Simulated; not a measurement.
# Run report: SnGeH, geometry relaxation (part 1 of 4)

- system: SnGeH (slab, 3 atoms in the cell)
- method: DFT PBE+D3(BJ), scalar-relativistic, plane waves, PAW, PAW set soft_1, spin-polarised

The input holds or restrains some coordinates. Forces given for the steps count only the free coordinates. Figures and captions count atoms from 1; the log counts them from 0 in places.

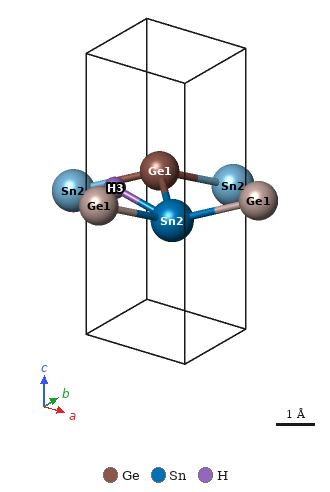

*The starting structure (ball-and-stick view of the cell of the calculation, with the vacuum cut short, seen slightly off an axis; neighbours outside the cell are drawn fainter; atoms are numbered from 1 in the order of the input). An atom can appear more than once, as a periodic image.*

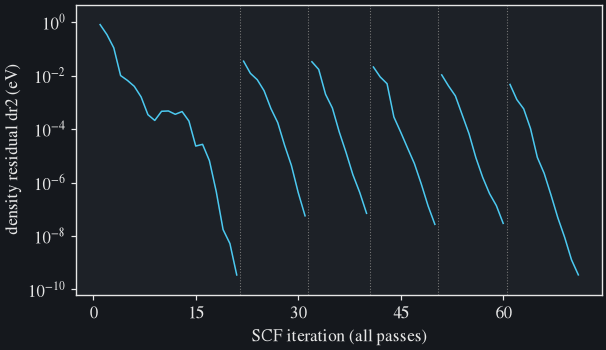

*Convergence of the self-consistent field: density residual dr2 against the SCF iteration. The dotted lines part the SCF passes of the relaxation: geometry steps, rejected trials and re-solves on a re-selected basis.*

The 6 passes take 9 to 21 iterations each, 71 in all.

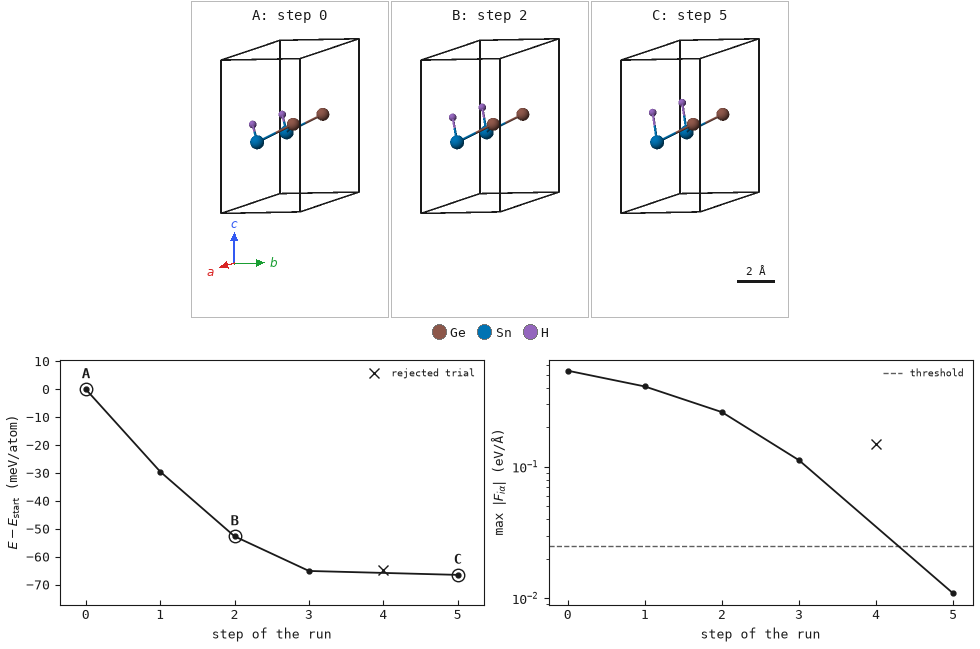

*Frames of the restrained relaxation (ball-and-stick view of the 2 × 1 repeat of the cell, with the vacuum cut short, seen slightly off an axis) above the curves, on which the letters mark them (the first geometry is step 0 here and step 1 in the log).*

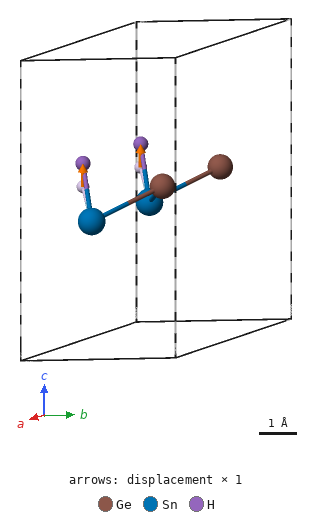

*Start (faint) and end (solid) with the displacements as orange arrows, at true length (ball-and-stick view of the 2 × 1 repeat of the cell, with the vacuum cut short, seen slightly off an axis).*

The energy falls by 66.5 meV per atom in 5 geometry steps. Largest force component: 0.54 eV/Å at the start, 0.011 eV/Å at the end. The line search rejected the trial step at point 4 (counted from 0) and went back. The largest move is that of H3, 0.65 Å. Ge and Sn stay in place. The cell doesn't change. Distances before and after: Sn2–H3 1.832 → 2.181 Å. Among the angles that change: Ge1–Sn2–H3 138.5° → 122.7°. (Atoms are counted from 1 in the order of the input.)

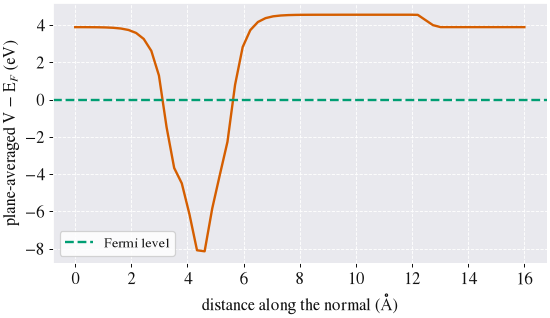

*Plane average of the electrostatic potential energy of an electron across the cell, from the Fermi level.*

The vacuum level lies 4.55 eV above the Fermi level on the upper side and 3.89 eV on the lower.

The input that produced these results follows, with the program's output.

Input
```yaml
crystal:
  lattice:
    - [4.3384064002, 0.0, 0.0]
    - [-2.1692032001, 3.7571701546, 0.0]
    - [0.0, 0.0, 16.2770937328]
  atoms:
    - { symbol: Ge, position: [0.3333333333, 0.6666666667, 0.2934856683] }
    - { symbol: Sn, position: [0.6666666667, 0.3333333333, 0.2457441154] }
    - { symbol: H, position: [1.2222222222, 1.1111111111, 0.2920027163], spin: 1.0 }
basis:
  ecutwfc: 420
kpoints:
  mp_grid: { grid: [6, 6, 1] }
hamiltonian:
  xc: pbe
  pseudopotentials: { kind: paw, paw: { folder: soft_1 } }
  dispersion: d3bj
scf:
  occupations: { method: gaussian, width: 0.05 }
output:
  forces: true
  eigenvalues: true
  populations: true
magnetization:
  spin_polarized: true
relax:
  adjacent_minimum: "off"
  f_tol: 0.025
  max_steps: 16
  constraints: [{ sites: [0, 1] }, { sites: [2], fix: xy }]
efield:
  axis: 3
  dipole_correction: true
  ramp_width: 0.04
```

Launched with:
```bash
dft run input.yaml --threads 1 --pin off --max-ram 3072MiB --backend cpu --events-out ev --progress --plain --runs-dir out
```

Output
```
Engine: dft, aarch64-unknown-linux-gnu
Pseudopotentials: kind: paw
Pseudopotential: Ge, paw, valence charge 14, recommended cutoff 420 eV (normal), [file]
Pseudopotential: Sn, paw, valence charge 14, recommended cutoff 420 eV (normal), [file]
Pseudopotential: H, paw, valence charge 1, recommended cutoff 420 eV (normal), [file]
Functional definition: PBE
  parameter kappa = 0.804
  parameter beta = 0.06672455060314922
  exchange = pbe_x(kappa = kappa, mu = beta*pi^2/3)
  correlation = pbe_c(beta = beta)
Crystal: 3 atoms, lattice volume = 265.319 Å³
Basis set: ecut = 420 eV, 5185 PW (Γ), exchange–correlation on 60×60×240 points (8 copies of the dense FFT grid, shifted against one another)
Bands: 19, of which v1, the nominal top of the filled ones, is band 15 counted from 1 (14 counted from 0)
Symmetry: 2 space group operations
k-points: 13 of 36 (time reversal used)
Non-local potential: Ge, projectors of the file, l = 0: 2, l = 1: 2, l = 2: 3, l = 3: 1
Non-local potential: Sn, projectors of the file, l = 0: 2, l = 1: 2, l = 2: 2, l = 3: 1
Non-local potential: H, projectors of the file, l = 0: 2, l = 1: 1
PAW form: soft (Blöchl's): semilocal exchange-correlation on the pseudo side does not see the compensation charge
PAW one-centre angular grid: Ge, 590 points (default); XC on 64 Gauss nodes
PAW one-centre angular grid: Sn, 590 points (default); XC on 64 Gauss nodes
PAW one-centre angular grid: H, 110 points (default); XC on 64 Gauss nodes
Initial density: superposition of atomic densities (neutral atoms: chi_scale 0, normalization atom)
Starting moments: Σ|m| = 1 μB on 1 of 3 sites
Initial wavefunctions: pseudopotential atomic-orbital guess
Functional: x = pbe(κ = 0.804, μ = 0.2195149727645171), c = pbe(β = 0.06672455060314922)
iter 1 solved again at ethr=2.73e-3 eV; its pass at ethr=3.10e-3 eV (dr2=7.92e-1 eV) is discarded
```

A run of the PBE+D3(BJ) relaxation behind this (3 atoms in its input) needed 3.9 min (wall time) on one thread of Arm Neoverse N1, with a peak memory of 0.5 GiB. The host was shared, and the program was a development build.
